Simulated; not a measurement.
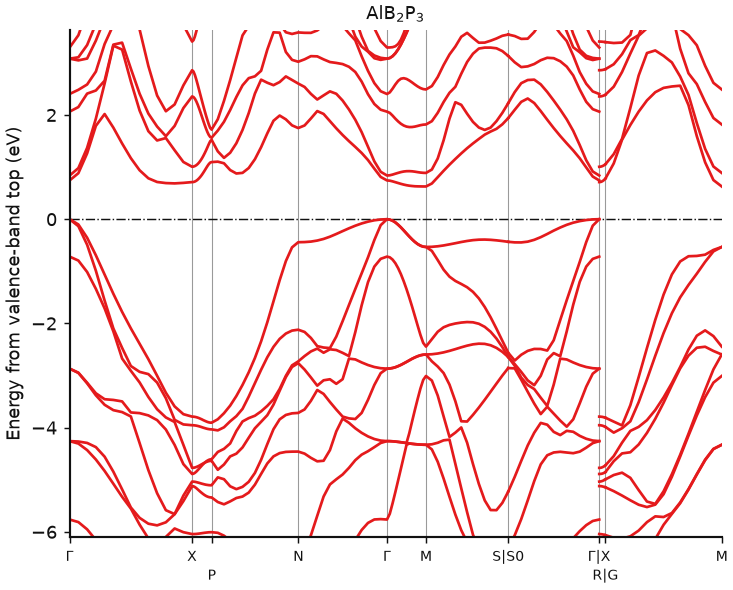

Band structure. Energies are counted from the top of the valence band.

> What lattice type does the k path imply?

A body-centred tetragonal lattice: the path Γ–X–P–N–Γ–M–S|S0–Γ|X–R|G–M runs through the special points of its Brillouin zone.

The input:

```
crystal:
  lattice:
    - [-1.6972375475, 1.6972375475, 7.5432651419]
    - [1.6972375475, -1.6972375475, 7.5432651419]
    - [1.6972375475, 1.6972375475, -7.5432651419]
  atoms:
    - { symbol: Al, position: [0.0, 0.0, 0.0] }
    - { symbol: B, position: [0.6763967531, 0.6763967531, 0.0] }
    - { symbol: B, position: [0.3236032469, 0.3236032469, 0.0] }
    - { symbol: P, position: [0.3962312625, 0.8962312625, 0.5] }
    - { symbol: P, position: [0.1037687375, 0.6037687375, 0.5] }
    - { symbol: P, position: [0.75, 0.25, 0.5] }
basis:
  ecutwfc: 420
kpoints:
  mp_grid: { grid: [12, 12, 12] }
  band_path:
    path:
      - [[0.0, 0.0, 0.0], [0.0, 0.0, 0.5], [0.25, 0.25, 0.25], [0.0, 0.5, 0.0], [0.0, 0.0, 0.0], [0.5, 0.5, -0.5], [0.26265629, 0.73734371, -0.26265629]]
      - [[-0.26265629, 0.26265629, 0.26265629], [0.0, 0.0, 0.0]]
      - [[0.0, 0.0, 0.5], [-0.02531259, 0.02531259, 0.5]]
      - [[0.5, 0.5, -0.02531259], [0.5, 0.5, -0.5]]
    npoints: 14
hamiltonian:
  xc: pbe
scf:
  occupations: { method: gaussian, width: 0.02 }
  n_extra_bands: 15
output:
  forces: true
  stress: true
  eigenvalues: true
  populations: true
  dos: { projected: true, de: 0.02, nscf_kmesh: { grid: [18, 18, 18] } }
  bader: true
  write_density: true
  write_potential: true
  elf: true
  volumetric_format: npy
```

Run as:
```bash
dft run input.yaml --threads 1 --pin off --max-ram 2560MiB --backend cpu --events-out ev --progress --plain --runs-dir out
```

> Is there a gap? Give its size, its kind and where the band edges lie.

The material is gapped. The gap along this path is 0.63 eV and indirect, from the valence-band top at Γ to the conduction-band bottom at M; the smallest direct gap is 0.74 eV, at Γ.

> What are the direct gaps at X, M and Γ?

The direct gaps are 4.50 eV at X, 1.16 eV at M and 0.74 eV at Γ.

> How much do the top valence band and the lowest conduction band disperse along the path?

The top valence band spans 4.0 eV and the lowest conduction band 1.9 eV.

> How many bands meet at the valence-band top?

Two bands meet at the valence-band top at Γ: it is doubly degenerate (spin aside).

The structure is an invented one, so it need not be a known or stable phase.

The PBE single point behind this (6 atoms in its input) took 7.6 min (wall time) on one thread of Intel Xeon at 2.5 GHz (Skylake/Cascade Lake), with a peak memory of 0.87 GiB. The host was shared, and the program was a development build.
